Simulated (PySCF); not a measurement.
NMR shielding calculation of C₆H₈O₂Si

C₆H₈O₂Si, computed with GIAO PBE0/pcSseg-1 NMR shielding, non-relativistic, gas phase (PySCF 2.14.0).

The geometry comes from this level: GFN2-xTB. Figures and captions count atoms from 1; the log counts them from 0 in places.

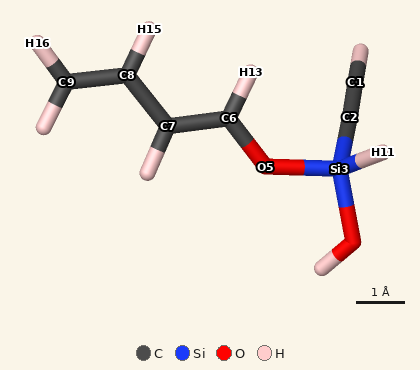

The structure (stick view, seen at a tilt; atoms are numbered from 1 in the order of the input).

The input
```
{"job": {"kind": "nmr", "xc": "PBE0", "basis": "pcSseg-1"}, "charge": 0, "multiplicity": 1}
C      3.640618     0.474752     1.408733
C      3.075631     0.195224     0.385246
Si     2.152084    -0.248657    -1.165584
O      2.698943     0.532235    -2.469928
O      0.595038     0.233517    -1.003992
C     -0.338885    -0.071442    -0.089768
C     -1.557021     0.473658    -0.109540
C     -2.573002     0.161765     0.863830
C     -3.785454     0.707713     0.871136
H      4.145631     0.723595     2.297951
H      2.277098    -1.663464    -1.477941
H      2.416974     1.420518    -2.672753
H     -0.048017    -0.785871     0.672706
H     -1.806558     1.184630    -0.884328
H     -2.297612    -0.562174     1.619841
H     -4.521208     0.453377     1.613960
H     -4.081256     1.432117     0.130522
```

The first line tells a small driver script what to run in PySCF; the rest is the geometry in Å.

Launch command:
```bash
OMP_NUM_THREADS=1 python <driver script> task.json out
```

Output
```
coarse grid: 15272 points
cycle   1  E = -672.5036563812  dE =  1.375e+00  |g| = 9.517e-01  |ddm| = 3.948e+00
cycle   2  E = -672.3550713978  dE =  1.486e-01  |g| = 1.313e+00  |ddm| = 1.682e+00
cycle   3  E = -672.6727871606  dE = -3.177e-01  |g| = 1.288e-01  |ddm| = 1.066e+00
cycle   4  E = -672.6762527915  dE = -3.466e-03  |g| = 3.859e-02  |ddm| = 1.344e-01
cycle   5  E = -672.6765352622  dE = -2.825e-04  |g| = 2.031e-02  |ddm| = 4.491e-02
cycle   6  E = -672.6766302290  dE = -9.497e-05  |g| = 6.354e-03  |ddm| = 1.713e-02
cycle   7  E = -672.6766389243  dE = -8.695e-06  |g| = 2.228e-03  |ddm| = 5.184e-03
final grid: 144568 points
cycle   8  E = -672.7513440673  dE = -2.500e-05  |g| = 1.120e-02  |ddm| = 3.025e-02
cycle   9  E = -672.7513063580  dE =  3.771e-05  |g| = 1.754e-02  |ddm| = 2.095e-02
cycle  10  E = -672.7513690396  dE = -6.268e-05  |g| = 2.447e-03  |ddm| = 1.328e-02
cycle  11  E = -672.7513704196  dE = -1.380e-06  |g| = 6.564e-04  |ddm| = 1.851e-03
cycle  12  E = -672.7513705183  dE = -9.872e-08  |g| = 1.815e-04  |ddm| = 5.749e-04
cycle  13  E = -672.7513705249  dE = -6.617e-09  |g| = 7.295e-05  |ddm| = 1.581e-04
cycle  14  E = -672.7513705260  dE = -1.079e-09  |g| = 1.693e-05  |ddm| = 6.493e-05
cycle  15  E = -672.7513705261  dE = -6.480e-11  |g| = 5.082e-06  |ddm| = 2.085e-05
```

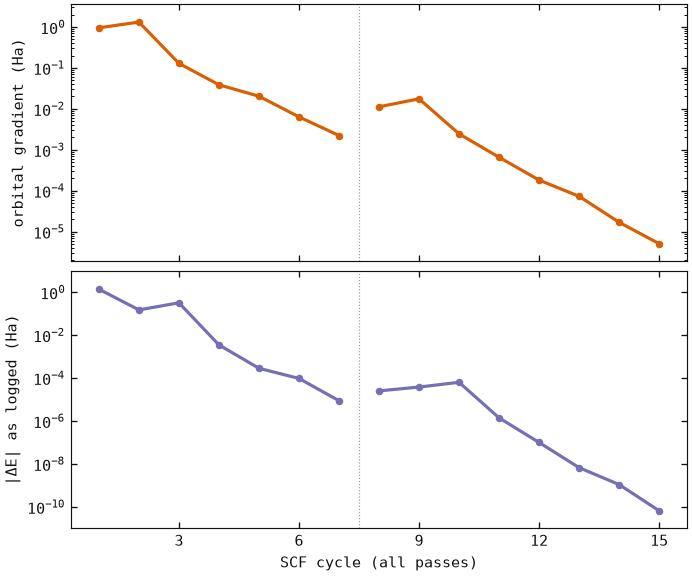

Convergence of the self-consistent field: orbital gradient and size of the energy change against the SCF cycle. The dotted line marks the change from a coarse to the final integration grid. The first 7 cycles use a coarse grid, the final grid takes over at cycle 8, and the field converges after 15 cycles in all.

```
converged SCF energy = -672.7513705261

GIAO shielding tensors (ppm)
atom      isotropic    diamagn.    paramagn.     s11        s22        s33       span
  0 C       87.955     259.765    -171.810      3.613      6.811    253.440    249.827
  1 C       97.778     263.387    -165.609      0.953      3.411    288.970    288.017
  2 Si     405.739     879.542    -473.803    375.883    399.976    441.357     65.474
  3 O      290.614     385.300     -94.686    249.101    302.450    320.292     71.191
  4 O      201.732     400.455    -198.723    150.006    200.438    254.752    104.746
  5 C       38.447     254.855    -216.407    -57.521     65.822    107.041    164.563
  6 C       63.359     256.177    -192.819    -26.129     76.598    139.607    165.736
  7 C       46.366     255.236    -208.870    -69.871     48.492    160.476    230.347
  8 C       67.305     251.735    -184.430    -39.506     79.977    161.442    200.948
  9 H       29.919      32.901      -2.982     24.747     25.053     39.958     15.211
 10 H       27.020      28.581      -1.561     23.928     24.502     32.630      8.702
 11 H       29.455      31.581      -2.125     21.643     24.417     42.305     20.661
 12 H       24.904      34.950     -10.046     21.731     23.236     29.743      8.012
 13 H       25.596      35.006      -9.410     22.784     23.925     30.080      7.296
 14 H       25.316      32.235      -6.919     23.020     24.027     28.901      5.881
 15 H       26.515      27.766      -1.250     23.875     25.545     30.125      6.250
 16 H       26.344      30.539      -4.194     23.424     25.422     30.187      6.762
```

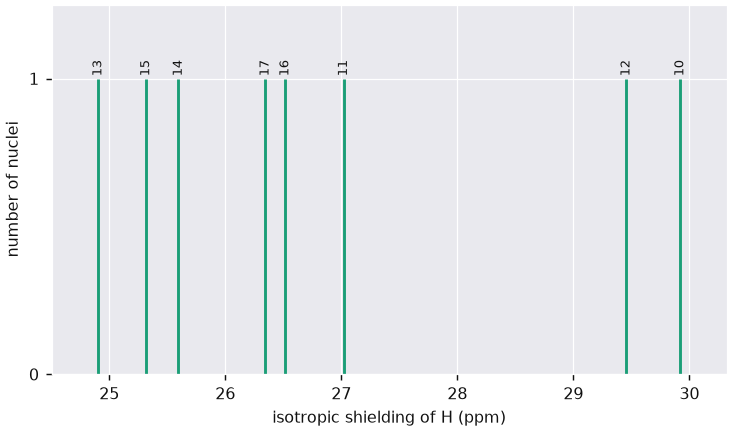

Isotropic shieldings of the hydrogen nuclei in this fixed geometry, labelled by atom number; shielding grows to the right, so chemical shift grows to the left. The least shielded is H13 (24.9 ppm), the most shielded H10 (29.9 ppm).

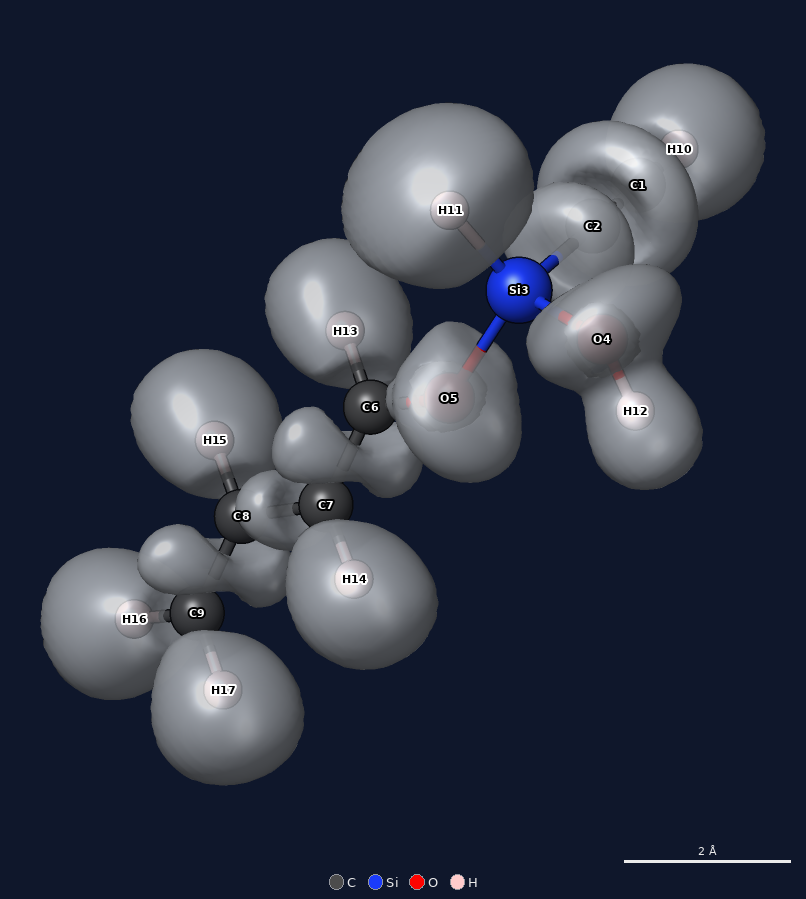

Isosurface of the electron localisation function at 0.75 (grey), seen at an oblique angle. Only the valence region is drawn (cores and ρ < 0.01 e/Å³ removed). Profiles from the grid: C–C (1.20 Å): the ELF peaks at about 0.85 between the atoms (a double or triple bond).

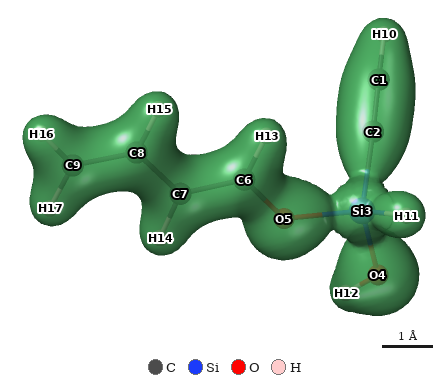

Isosurface of the electron density at 0.6 e/Å³ (green), seen at a tilt. At this value the surface is in one piece. On the grid the lowest density along these lines, outside the cores, is 2.8 e/Å³ (C–C, 1.20 Å), 2 e/Å³ (C–O, 1.34 Å), 1 e/Å³ (Si–O, 1.62 Å) and 0.77 e/Å³ (C–Si, 1.86 Å).

Key numbers

| quantity | value |
| --- | --- |
| outcome | converged |
| total energy | −672.751371 hartree |
| HOMO | −6.23 eV |
| LUMO | −0.51 eV |
| dipole moment | 1.39 D |
| isotropic shielding, C | 38.4 to 97.8 ppm |
| isotropic shielding, Si | 405.7 ppm |
| isotropic shielding, O | 201.7 to 290.6 ppm |
| isotropic shielding, H | 24.9 to 29.9 ppm |
| hardware | 1 CPU thread, shared host |
| wall time | 42 s |
| peak memory | 0.9 GiB |

Hardware: one thread of Arm Neoverse V1. The machine was shared with other jobs.
